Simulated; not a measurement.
# Run report: SnH3ClO2, molecular dynamics (part 1 of 6)

- system: SnH3ClO2
- method: RKS B3LYP-D4/def2-SVP

It belongs to a series of runs on one base structure; here: dynamics from the start. Figures and captions count atoms from 1; the log counts them from 0 in places.

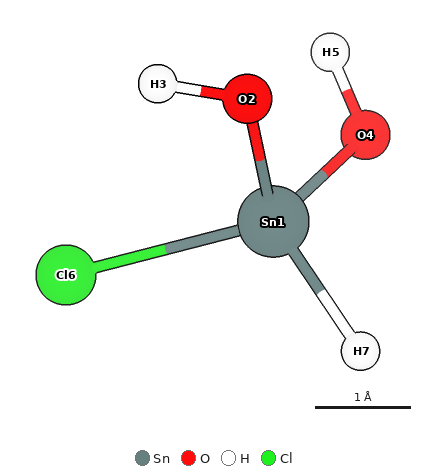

The input geometry (ball-and-stick view, seen at a tilt; atoms are numbered from 1 in the order of the input). Sticks mark near contacts.

## Input
```yaml
crystal:
  periodic: [false, false, false]
  atoms:
    - { symbol: Sn, position_ang: [-0.174225, -0.322081, -0.134889] }
    - { symbol: O, position_ang: [-0.172034, -0.523028, 1.838038] }
    - { symbol: H, position_ang: [-0.464008, 0.291076, 2.274818] }
    - { symbol: O, position_ang: [1.677224, -0.533551, -0.791703] }
    - { symbol: H, position_ang: [2.318099, -0.022153, -0.27632] }
    - { symbol: Cl, position_ang: [-0.905581, 1.897641, -0.513611] }
    - { symbol: H, position_ang: [-1.130675, -1.474605, -0.943133] }
basis:
  gaussian: { orbitals: def2-SVP }
hamiltonian:
  xc: b3lyp
  dispersion: d4
md:
  timestep: 0.5
  n_steps: 300
  ensemble: nvt_langevin
  temperature: 300.0
  initial_velocities: maxwell_boltzmann
  seed: 766655
  friction: 0.005
```

Run as:
```bash
dft run input.yaml --threads 1 --pin off --max-ram 2048MiB --backend cpu --events-out ev --progress --plain --runs-dir out
```

## Log
```
Engine: dft, aarch64-unknown-linux-gnu
Functional definition: B3LYP
  parameter a0 = 0.2
  parameter ax = 0.72
  parameter ac = 0.81
  exchange = (1 - a0 - ax)*slater_x + ax*b88_x + a0*exact_x
  correlation = (1 - ac)*vwn_rpa_c + ac*lyp_c
981 factors; integrals over basis functions are off by at most 3.0e-4 eV
mean field evaluation 1: about -22483.4653 eV, gradient 7.5e1 eV
mean field evaluation 2: about -22434.9264 eV, gradient 1.7e2 eV
mean field evaluation 4: about -22493.4465 eV, gradient 9.0e0 eV
mean field evaluation 8: about -22493.6443 eV, gradient 2.4e-1 eV
mean field evaluation 16: about -22493.6444 eV, gradient 1.3e-5 eV
mean field -22493.64443780 eV, -826.6261863493 hartree, gradient 1.3e-5 eV, S^2 0.000000; 0 other end points of the search recorded, 0 dependent functions left out
the calculation of the forces begins
reference -22493.64467691 eV, -826.6261951365 hartree; 29, 29 occupied and 58, 58 virtual orbitals, 981 factors
md step     0: t =     0.00 fs  T =   257.1 K  F+E_penalty+E_count = -22493.88838798 eV  E_kin = 0.232668 eV  (26 SCF iters)
these checks for a lower state are left out or cut short: starts, cluster_reference, orbital_swaps, neighbouring_geometries, increment
981 factors; integrals over basis functions are off by at most 3.0e-4 eV
mean field -22493.62937448 eV, -826.6256327825 hartree, gradient 2.3e-5 eV, S^2 0.000000; 0 other end points of the search recorded, 0 dependent functions left out
the calculation of the forces begins
reference -22493.62961428 eV, -826.6256415950 hartree; 29, 29 occupied and 58, 58 virtual orbitals, 981 factors
md step     1: t =     0.50 fs  T =   242.5 K  F+E_penalty+E_count = -22493.87344977 eV  E_kin = 0.219455 eV  (27 SCF iters, 3 dispersion substeps)
[... from here on the SCF iterations and repeated set-up lines of each step are left out, up to the last step ...]
md step     2: t =     1.00 fs  T =   195.8 K  F+E_penalty+E_count = -22493.83863624 eV  E_kin = 0.177142 eV  (28 SCF iters, 3 dispersion substeps)
md step     3: t =     1.50 fs  T =   173.1 K  F+E_penalty+E_count = -22493.80103609 eV  E_kin = 0.156619 eV  (29 SCF iters, 3 dispersion substeps)
md step     4: t =     2.00 fs  T =   149.3 K  F+E_penalty+E_count = -22493.77582490 eV  E_kin = 0.135066 eV  (28 SCF iters, 3 dispersion substeps)
md step     5: t =     2.50 fs  T =   148.9 K  F+E_penalty+E_count = -22493.77149324 eV  E_kin = 0.134742 eV  (29 SCF iters, 3 dispersion substeps)
md step     6: t =     3.00 fs  T =   154.7 K  F+E_penalty+E_count = -22493.78518276 eV  E_kin = 0.139932 eV  (29 SCF iters, 3 dispersion substeps)
md step     7: t =     3.50 fs  T =   178.8 K  F+E_penalty+E_count = -22493.80881467 eV  E_kin = 0.161810 eV  (29 SCF iters, 3 dispersion substeps)
md step     8: t =     4.00 fs  T =   212.2 K  F+E_penalty+E_count = -22493.83219926 eV  E_kin = 0.192045 eV  (29 SCF iters, 3 dispersion substeps)
md step     9: t =     4.50 fs  T =   208.4 K  F+E_penalty+E_count = -22493.84313844 eV  E_kin = 0.188525 eV  (28 SCF iters, 3 dispersion substeps)
md step    10: t =     5.00 fs  T =   199.9 K  F+E_penalty+E_count = -22493.83384831 eV  E_kin = 0.180861 eV  (29 SCF iters, 3 dispersion substeps)
md step    11: t =     5.50 fs  T =   176.8 K  F+E_penalty+E_count = -22493.80325548 eV  E_kin = 0.160013 eV  (32 SCF iters, 3 dispersion substeps)
md step    12: t =     6.00 fs  T =   127.0 K  F+E_penalty+E_count = -22493.76056331 eV  E_kin = 0.114912 eV  (32 SCF iters, 3 dispersion substeps)
md step    13: t =     6.50 fs  T =    97.3 K  F+E_penalty+E_count = -22493.72657488 eV  E_kin = 0.087998 eV  (32 SCF iters, 3 dispersion substeps)
md step    14: t =     7.00 fs  T =    93.5 K  F+E_penalty+E_count = -22493.71888946 eV  E_kin = 0.084562 eV  (24 SCF iters, 3 dispersion substeps)
md step    15: t =     7.50 fs  T =   122.8 K  F+E_penalty+E_count = -22493.73957861 eV  E_kin = 0.111098 eV  (32 SCF iters, 3 dispersion substeps)
md step    16: t =     8.00 fs  T =   160.7 K  F+E_penalty+E_count = -22493.77243342 eV  E_kin = 0.145368 eV  (32 SCF iters, 3 dispersion substeps)
md step    17: t =     8.50 fs  T =   177.9 K  F+E_penalty+E_count = -22493.79517053 eV  E_kin = 0.160938 eV  (28 SCF iters, 3 dispersion substeps)
md step    18: t =     9.00 fs  T =   186.0 K  F+E_penalty+E_count = -22493.79640191 eV  E_kin = 0.168283 eV  (32 SCF iters, 3 dispersion substeps)
md step    19: t =     9.50 fs  T =   161.0 K  F+E_penalty+E_count = -22493.77580670 eV  E_kin = 0.145649 eV  (31 SCF iters, 3 dispersion substeps)
md step    20: t =    10.00 fs  T =   123.7 K  F+E_penalty+E_count = -22493.74302399 eV  E_kin = 0.111892 eV  (32 SCF iters, 3 dispersion substeps)
md step    21: t =    10.50 fs  T =    86.1 K  F+E_penalty+E_count = -22493.71262027 eV  E_kin = 0.077902 eV  (32 SCF iters, 3 dispersion substeps)
md step    22: t =    11.00 fs  T =    66.2 K  F+E_penalty+E_count = -22493.69707039 eV  E_kin = 0.059857 eV  (25 SCF iters, 3 dispersion substeps)
md step    23: t =    11.50 fs  T =    69.0 K  F+E_penalty+E_count = -22493.70114190 eV  E_kin = 0.062454 eV  (25 SCF iters, 3 dispersion substeps)
md step    24: t =    12.00 fs  T =    95.0 K  F+E_penalty+E_count = -22493.72260429 eV  E_kin = 0.085991 eV  (32 SCF iters, 3 dispersion substeps)
md step    25: t =    12.50 fs  T =   133.5 K  F+E_penalty+E_count = -22493.75271409 eV  E_kin = 0.120752 eV  (32 SCF iters, 3 dispersion substeps)
md step    26: t =    13.00 fs  T =   162.8 K  F+E_penalty+E_count = -22493.77855432 eV  E_kin = 0.147269 eV  (32 SCF iters, 3 dispersion substeps)
md step    27: t =    13.50 fs  T =   168.0 K  F+E_penalty+E_count = -22493.78805933 eV  E_kin = 0.152033 eV  (32 SCF iters, 3 dispersion substeps)
md step    28: t =    14.00 fs  T =   155.7 K  F+E_penalty+E_count = -22493.77674883 eV  E_kin = 0.140853 eV  (32 SCF iters, 3 dispersion substeps)
md step    29: t =    14.50 fs  T =   120.0 K  F+E_penalty+E_count = -22493.75025950 eV  E_kin = 0.108589 eV  (31 SCF iters, 3 dispersion substeps)
md step    30: t =    15.00 fs  T =    91.2 K  F+E_penalty+E_count = -22493.72505701 eV  E_kin = 0.082522 eV  (32 SCF iters, 3 dispersion substeps)
md step    31: t =    15.50 fs  T =    88.7 K  F+E_penalty+E_count = -22493.71963720 eV  E_kin = 0.080232 eV  (25 SCF iters, 3 dispersion substeps)
md step    32: t =    16.00 fs  T =   109.8 K  F+E_penalty+E_count = -22493.73854969 eV  E_kin = 0.099325 eV  (32 SCF iters, 3 dispersion substeps)
md step    33: t =    16.50 fs  T =   146.3 K  F+E_penalty+E_count = -22493.77211386 eV  E_kin = 0.132370 eV  (32 SCF iters, 3 dispersion substeps)
md step    34: t =    17.00 fs  T =   188.4 K  F+E_penalty+E_count = -22493.80519448 eV  E_kin = 0.170435 eV  (32 SCF iters, 3 dispersion substeps)
md step    35: t =    17.50 fs  T =   214.4 K  F+E_penalty+E_count = -22493.82288528 eV  E_kin = 0.193984 eV  (28 SCF iters, 3 dispersion substeps)
md step    36: t =    18.00 fs  T =   218.5 K  F+E_penalty+E_count = -22493.81966228 eV  E_kin = 0.197712 eV  (27 SCF iters, 3 dispersion substeps)
md step    37: t =    18.50 fs  T =   193.1 K  F+E_penalty+E_count = -22493.80071441 eV  E_kin = 0.174730 eV  (29 SCF iters, 3 dispersion substeps)
md step    38: t =    19.00 fs  T =   162.0 K  F+E_penalty+E_count = -22493.77745604 eV  E_kin = 0.146598 eV  (28 SCF iters, 3 dispersion substeps)
md step    39: t =    19.50 fs  T =   131.2 K  F+E_penalty+E_count = -22493.75899067 eV  E_kin = 0.118755 eV  (28 SCF iters, 3 dispersion substeps)
md step    40: t =    20.00 fs  T =   128.3 K  F+E_penalty+E_count = -22493.75440895 eV  E_kin = 0.116082 eV  (28 SCF iters, 3 dispersion substeps)
md step    41: t =    20.50 fs  T =   164.8 K  F+E_penalty+E_count = -22493.76945882 eV  E_kin = 0.149089 eV  (28 SCF iters, 3 dispersion substeps)
md step    42: t =    21.00 fs  T =   190.7 K  F+E_penalty+E_count = -22493.79811646 eV  E_kin = 0.172509 eV  (28 SCF iters, 3 dispersion substeps)
md step    43: t =    21.50 fs  T =   226.4 K  F+E_penalty+E_count = -22493.82741612 eV  E_kin = 0.204893 eV  (27 SCF iters, 3 dispersion substeps)
md step    44: t =    22.00 fs  T =   243.5 K  F+E_penalty+E_count = -22493.84629233 eV  E_kin = 0.220283 eV  (27 SCF iters, 3 dispersion substeps)
md step    45: t =    22.50 fs  T =   254.4 K  F+E_penalty+E_count = -22493.84764886 eV  E_kin = 0.230159 eV  (27 SCF iters, 3 dispersion substeps)
md step    46: t =    23.00 fs  T =   238.6 K  F+E_penalty+E_count = -22493.83043625 eV  E_kin = 0.215915 eV  (27 SCF iters, 3 dispersion substeps)
md step    47: t =    23.50 fs  T =   208.4 K  F+E_penalty+E_count = -22493.80214935 eV  E_kin = 0.188563 eV  (28 SCF iters, 3 dispersion substeps)
md step    48: t =    24.00 fs  T =   182.3 K  F+E_penalty+E_count = -22493.77826694 eV  E_kin = 0.164918 eV  (28 SCF iters, 3 dispersion substeps)
md step    49: t =    24.50 fs  T =   185.3 K  F+E_penalty+E_count = -22493.77311505 eV  E_kin = 0.167622 eV  (28 SCF iters, 3 dispersion substeps)
md step    50: t =    25.00 fs  T =   203.7 K  F+E_penalty+E_count = -22493.78891644 eV  E_kin = 0.184329 eV  (29 SCF iters, 3 dispersion substeps)
md step    51: t =    25.50 fs  T =   232.5 K  F+E_penalty+E_count = -22493.81384614 eV  E_kin = 0.210415 eV  (29 SCF iters, 3 dispersion substeps)
md step    52: t =    26.00 fs  T =   235.6 K  F+E_penalty+E_count = -22493.83103735 eV  E_kin = 0.213183 eV  (29 SCF iters, 3 dispersion substeps)
md step    53: t =    26.50 fs  T =   232.9 K  F+E_penalty+E_count = -22493.83069431 eV  E_kin = 0.210741 eV  (29 SCF iters, 3 dispersion substeps)
md step    54: t =    27.00 fs  T =   216.2 K  F+E_penalty+E_count = -22493.81150890 eV  E_kin = 0.195597 eV  (29 SCF iters, 3 dispersion substeps)
md step    55: t =    27.50 fs  T =   191.4 K  F+E_penalty+E_count = -22493.78009820 eV  E_kin = 0.173164 eV  (32 SCF iters, 3 dispersion substeps)
md step    56: t =    28.00 fs  T =   161.3 K  F+E_penalty+E_count = -22493.74804906 eV  E_kin = 0.145979 eV  (28 SCF iters, 3 dispersion substeps)
md step    57: t =    28.50 fs  T =   150.1 K  F+E_penalty+E_count = -22493.72664476 eV  E_kin = 0.135820 eV  (32 SCF iters, 3 dispersion substeps)
md step    58: t =    29.00 fs  T =   142.4 K  F+E_penalty+E_count = -22493.72268761 eV  E_kin = 0.128848 eV  (25 SCF iters, 3 dispersion substeps)
md step    59: t =    29.50 fs  T =   156.5 K  F+E_penalty+E_count = -22493.73588215 eV  E_kin = 0.141580 eV  (32 SCF iters, 3 dispersion substeps)
md step    60: t =    30.00 fs  T =   180.9 K  F+E_penalty+E_count = -22493.75832660 eV  E_kin = 0.163657 eV  (32 SCF iters, 3 dispersion substeps)
md step    61: t =    30.50 fs  T =   215.3 K  F+E_penalty+E_count = -22493.77987625 eV  E_kin = 0.194805 eV  (32 SCF iters, 3 dispersion substeps)
md step    62: t =    31.00 fs  T =   228.6 K  F+E_penalty+E_count = -22493.78831543 eV  E_kin = 0.206832 eV  (32 SCF iters, 3 dispersion substeps)
md step    63: t =    31.50 fs  T =   221.3 K  F+E_penalty+E_count = -22493.77609287 eV  E_kin = 0.200225 eV  (29 SCF iters, 3 dispersion substeps)
md step    64: t =    32.00 fs  T =   186.9 K  F+E_penalty+E_count = -22493.74583627 eV  E_kin = 0.169122 eV  (29 SCF iters, 3 dispersion substeps)
md step    65: t =    32.50 fs  T =   157.5 K  F+E_penalty+E_count = -22493.71197632 eV  E_kin = 0.142550 eV  (29 SCF iters, 3 dispersion substeps)
md step    66: t =    33.00 fs  T =   127.5 K  F+E_penalty+E_count = -22493.69678970 eV  E_kin = 0.115356 eV  (29 SCF iters, 3 dispersion substeps)
md step    67: t =    33.50 fs  T =   136.2 K  F+E_penalty+E_count = -22493.71186162 eV  E_kin = 0.123197 eV  (29 SCF iters, 3 dispersion substeps)
md step    68: t =    34.00 fs  T =   182.4 K  F+E_penalty+E_count = -22493.74665229 eV  E_kin = 0.165063 eV  (29 SCF iters, 3 dispersion substeps)
md step    69: t =    34.50 fs  T =   224.2 K  F+E_penalty+E_count = -22493.77996084 eV  E_kin = 0.202896 eV  (29 SCF iters, 3 dispersion substeps)
md step    70: t =    35.00 fs  T =   237.8 K  F+E_penalty+E_count = -22493.79336664 eV  E_kin = 0.215162 eV  (29 SCF iters, 3 dispersion substeps)
md step    71: t =    35.50 fs  T =   229.6 K  F+E_penalty+E_count = -22493.78362488 eV  E_kin = 0.207717 eV  (28 SCF iters, 3 dispersion substeps)
md step    72: t =    36.00 fs  T =   207.3 K  F+E_penalty+E_count = -22493.75996613 eV  E_kin = 0.187530 eV  (29 SCF iters, 3 dispersion substeps)
md step    73: t =    36.50 fs  T =   194.7 K  F+E_penalty+E_count = -22493.73569769 eV  E_kin = 0.176199 eV  (29 SCF iters, 3 dispersion substeps)
md step    74: t =    37.00 fs  T =   184.3 K  F+E_penalty+E_count = -22493.72149258 eV  E_kin = 0.166733 eV  (29 SCF iters, 3 dispersion substeps)
md step    75: t =    37.50 fs  T =   182.3 K  F+E_penalty+E_count = -22493.72286004 eV  E_kin = 0.164979 eV  (27 SCF iters, 3 dispersion substeps)
md step    76: t =    38.00 fs  T =   201.4 K  F+E_penalty+E_count = -22493.74053448 eV  E_kin = 0.182236 eV  (29 SCF iters, 3 dispersion substeps)
md step    77: t =    38.50 fs  T =   234.3 K  F+E_penalty+E_count = -22493.76955283 eV  E_kin = 0.212016 eV  (29 SCF iters, 3 dispersion substeps)
md step    78: t =    39.00 fs  T =   270.7 K  F+E_penalty+E_count = -22493.79928657 eV  E_kin = 0.244958 eV  (28 SCF iters, 3 dispersion substeps)
md step    79: t =    39.50 fs  T =   298.4 K  F+E_penalty+E_count = -22493.81768393 eV  E_kin = 0.270001 eV  (28 SCF iters, 3 dispersion substeps)
md step    80: t =    40.00 fs  T =   314.9 K  F+E_penalty+E_count = -22493.81547658 eV  E_kin = 0.284968 eV  (28 SCF iters, 3 dispersion substeps)
md step    81: t =    40.50 fs  T =   286.4 K  F+E_penalty+E_count = -22493.79016427 eV  E_kin = 0.259133 eV  (28 SCF iters, 3 dispersion substeps)
md step    82: t =    41.00 fs  T =   234.5 K  F+E_penalty+E_count = -22493.75300245 eV  E_kin = 0.212177 eV  (28 SCF iters, 3 dispersion substeps)
md step    83: t =    41.50 fs  T =   216.9 K  F+E_penalty+E_count = -22493.72251189 eV  E_kin = 0.196256 eV  (29 SCF iters, 3 dispersion substeps)
md step    84: t =    42.00 fs  T =   207.1 K  F+E_penalty+E_count = -22493.71454199 eV  E_kin = 0.187369 eV  (29 SCF iters, 3 dispersion substeps)
md step    85: t =    42.50 fs  T =   230.0 K  F+E_penalty+E_count = -22493.73434298 eV  E_kin = 0.208125 eV  (28 SCF iters, 3 dispersion substeps)
md step    86: t =    43.00 fs  T =   258.3 K  F+E_penalty+E_count = -22493.76669912 eV  E_kin = 0.233721 eV  (27 SCF iters, 3 dispersion substeps)
md step    87: t =    43.50 fs  T =   287.7 K  F+E_penalty+E_count = -22493.78849920 eV  E_kin = 0.260290 eV  (28 SCF iters, 3 dispersion substeps)
md step    88: t =    44.00 fs  T =   294.2 K  F+E_penalty+E_count = -22493.78570485 eV  E_kin = 0.266213 eV  (27 SCF iters, 3 dispersion substeps)
md step    89: t =    44.50 fs  T =   275.5 K  F+E_penalty+E_count = -22493.75858401 eV  E_kin = 0.249297 eV  (28 SCF iters, 3 dispersion substeps)
md step    90: t =    45.00 fs  T =   233.3 K  F+E_penalty+E_count = -22493.71907966 eV  E_kin = 0.211057 eV  (29 SCF iters, 3 dispersion substeps)
md step    91: t =    45.50 fs  T =   188.9 K  F+E_penalty+E_count = -22493.68337827 eV  E_kin = 0.170881 eV  (29 SCF iters, 3 dispersion substeps)
md step    92: t =    46.00 fs  T =   177.2 K  F+E_penalty+E_count = -22493.66206271 eV  E_kin = 0.160360 eV  (29 SCF iters, 3 dispersion substeps)
md step    93: t =    46.50 fs  T =   173.5 K  F+E_penalty+E_count = -22493.65962006 eV  E_kin = 0.156977 eV  (32 SCF iters, 3 dispersion substeps)
md step    94: t =    47.00 fs  T =   207.1 K  F+E_penalty+E_count = -22493.67605003 eV  E_kin = 0.187381 eV  (28 SCF iters, 3 dispersion substeps)
md step    95: t =    47.50 fs  T =   236.8 K  F+E_penalty+E_count = -22493.70348243 eV  E_kin = 0.214281 eV  (32 SCF iters, 3 dispersion substeps)
md step    96: t =    48.00 fs  T =   274.8 K  F+E_penalty+E_count = -22493.73143733 eV  E_kin = 0.248647 eV  (32 SCF iters, 3 dispersion substeps)
md step    97: t =    48.50 fs  T =   278.8 K  F+E_penalty+E_count = -22493.74706609 eV  E_kin = 0.252284 eV  (32 SCF iters, 3 dispersion substeps)
md step    98: t =    49.00 fs  T =   274.7 K  F+E_penalty+E_count = -22493.74204415 eV  E_kin = 0.248521 eV  (32 SCF iters, 3 dispersion substeps)
md step    99: t =    49.50 fs  T =   251.6 K  F+E_penalty+E_count = -22493.71667896 eV  E_kin = 0.227634 eV  (32 SCF iters, 3 dispersion substeps)
md step   100: t =    50.00 fs  T =   222.4 K  F+E_penalty+E_count = -22493.68116585 eV  E_kin = 0.201224 eV  (32 SCF iters, 3 dispersion substeps)
md step   101: t =    50.50 fs  T =   202.6 K  F+E_penalty+E_count = -22493.65578016 eV  E_kin = 0.183297 eV  (32 SCF iters, 3 dispersion substeps)
md step   102: t =    51.00 fs  T =   200.5 K  F+E_penalty+E_count = -22493.65889113 eV  E_kin = 0.181402 eV  (32 SCF iters, 3 dispersion substeps)
md step   103: t =    51.50 fs  T =   235.2 K  F+E_penalty+E_count = -22493.69167851 eV  E_kin = 0.212854 eV  (32 SCF iters, 3 dispersion substeps)
md step   104: t =    52.00 fs  T =   274.8 K  F+E_penalty+E_count = -22493.73273267 eV  E_kin = 0.248660 eV  (31 SCF iters, 3 dispersion substeps)
md step   105: t =    52.50 fs  T =   308.8 K  F+E_penalty+E_count = -22493.75917684 eV  E_kin = 0.279427 eV  (31 SCF iters, 3 dispersion substeps)
md step   106: t =    53.00 fs  T =   318.1 K  F+E_penalty+E_count = -22493.76125185 eV  E_kin = 0.287809 eV  (31 SCF iters, 3 dispersion substeps)
md step   107: t =    53.50 fs  T =   289.1 K  F+E_penalty+E_count = -22493.74259494 eV  E_kin = 0.261624 eV  (33 SCF iters, 3 dispersion substeps)
md step   108: t =    54.00 fs  T =   266.6 K  F+E_penalty+E_count = -22493.71660838 eV  E_kin = 0.241229 eV  (32 SCF iters, 3 dispersion substeps)
md step   109: t =    54.50 fs  T =   236.2 K  F+E_penalty+E_count = -22493.69692518 eV  E_kin = 0.213763 eV  (32 SCF iters, 3 dispersion substeps)
md step   110: t =    55.00 fs  T =   237.0 K  F+E_penalty+E_count = -22493.69143904 eV  E_kin = 0.214461 eV  (32 SCF iters, 3 dispersion substeps)
md step   111: t =    55.50 fs  T =   249.8 K  F+E_penalty+E_count = -22493.70189623 eV  E_kin = 0.226004 eV  (32 SCF iters, 3 dispersion substeps)
md step   112: t =    56.00 fs  T =   279.9 K  F+E_penalty+E_count = -22493.72659867 eV  E_kin = 0.253259 eV  (28 SCF iters, 3 dispersion substeps)
md step   113: t =    56.50 fs  T =   320.1 K  F+E_penalty+E_count = -22493.75950463 eV  E_kin = 0.289647 eV  (32 SCF iters, 3 dispersion substeps)
md step   114: t =    57.00 fs  T =   364.6 K  F+E_penalty+E_count = -22493.79038654 eV  E_kin = 0.329917 eV  (32 SCF iters, 3 dispersion substeps)
md step   115: t =    57.50 fs  T =   373.2 K  F+E_penalty+E_count = -22493.80659907 eV  E_kin = 0.337684 eV  (32 SCF iters, 3 dispersion substeps)
md step   116: t =    58.00 fs  T =   368.3 K  F+E_penalty+E_count = -22493.79894179 eV  E_kin = 0.333276 eV  (27 SCF iters, 3 dispersion substeps)
md step   117: t =    58.50 fs  T =   333.4 K  F+E_penalty+E_count = -22493.76867835 eV  E_kin = 0.301706 eV  (28 SCF iters, 3 dispersion substeps)
md step   118: t =    59.00 fs  T =   306.8 K  F+E_penalty+E_count = -22493.73159828 eV  E_kin = 0.277623 eV  (28 SCF iters, 3 dispersion substeps)
md step   119: t =    59.50 fs  T =   296.1 K  F+E_penalty+E_count = -22493.71324162 eV  E_kin = 0.267892 eV  (28 SCF iters, 3 dispersion substeps)
md step   120: t =    60.00 fs  T =   317.6 K  F+E_penalty+E_count = -22493.72734445 eV  E_kin = 0.287377 eV  (27 SCF iters, 3 dispersion substeps)
md step   121: t =    60.50 fs  T =   332.5 K  F+E_penalty+E_count = -22493.76247375 eV  E_kin = 0.300849 eV  (29 SCF iters, 3 dispersion substeps)
md step   122: t =    61.00 fs  T =   357.3 K  F+E_penalty+E_count = -22493.79390034 eV  E_kin = 0.323328 eV  (28 SCF iters, 3 dispersion substeps)
md step   123: t =    61.50 fs  T =   380.1 K  F+E_penalty+E_count = -22493.80338245 eV  E_kin = 0.343963 eV  (27 SCF iters, 3 dispersion substeps)
md step   124: t =    62.00 fs  T =   351.3 K  F+E_penalty+E_count = -22493.78502314 eV  E_kin = 0.317874 eV  (27 SCF iters, 3 dispersion substeps)
md step   125: t =    62.50 fs  T =   314.8 K  F+E_penalty+E_count = -22493.74874489 eV  E_kin = 0.284855 eV  (28 SCF iters, 3 dispersion substeps)
md step   126: t =    63.00 fs  T =   270.7 K  F+E_penalty+E_count = -22493.71055203 eV  E_kin = 0.244917 eV  (28 SCF iters, 3 dispersion substeps)
md step   127: t =    63.50 fs  T =   229.6 K  F+E_penalty+E_count = -22493.68412242 eV  E_kin = 0.207769 eV  (29 SCF iters, 3 dispersion substeps)
md step   128: t =    64.00 fs  T =   220.4 K  F+E_penalty+E_count = -22493.67675946 eV  E_kin = 0.199451 eV  (28 SCF iters, 3 dispersion substeps)
md step   129: t =    64.50 fs  T =   223.2 K  F+E_penalty+E_count = -22493.68693092 eV  E_kin = 0.201951 eV  (29 SCF iters, 3 dispersion substeps)
```

The B3LYP-D4/def2-SVP dynamics run behind this (7 atoms in its input) needed 24 min of wall time on one thread of Arm Neoverse V1, with a peak memory of 0.19 GiB. The host was shared with other jobs. The program was a development build.
